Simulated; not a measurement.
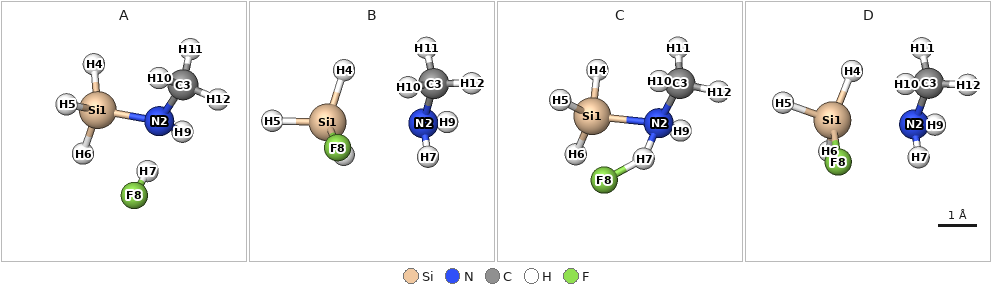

4 geometries from a converged minimum-energy path of CH8FNSi, shuffled. The picture is a ball-and-stick view, seen at a tilt.

Method: RKS BHLYP-D4/cc-pVDZ. Settings: 7 movable images; climbing image; force threshold 0.05 eV/Å; iteration limit 60; starting path through a guess of the saddle point.

Question: Which frame is the transition state?

Answer: C. In order along the path, whose images run from 0 to 8: A (image 0, 0.0 kJ/mol), C (image 2, +60.7 kJ/mol), D (image 5, −18.9 kJ/mol), B (image 7, −59.6 kJ/mol). Breaking: H7–F8 (0.94 → 1.23 at the top → 2.72 Å), Si1–N2 (1.77 → 1.87 at the top → 2.71 Å). Forming: N2–H7 (1.70 → 1.18 at the top → 1.01 Å), Si1–F8 (3.27 → 2.17 at the top → 1.65 Å).

Time and hardware: of two timed runs behind this, the shorter took 49 s of wall time and the longer 1.8 min, on 2 threads of AMD EPYC 9R45 (Zen 5). The hosts were shared, and the program was a development build.
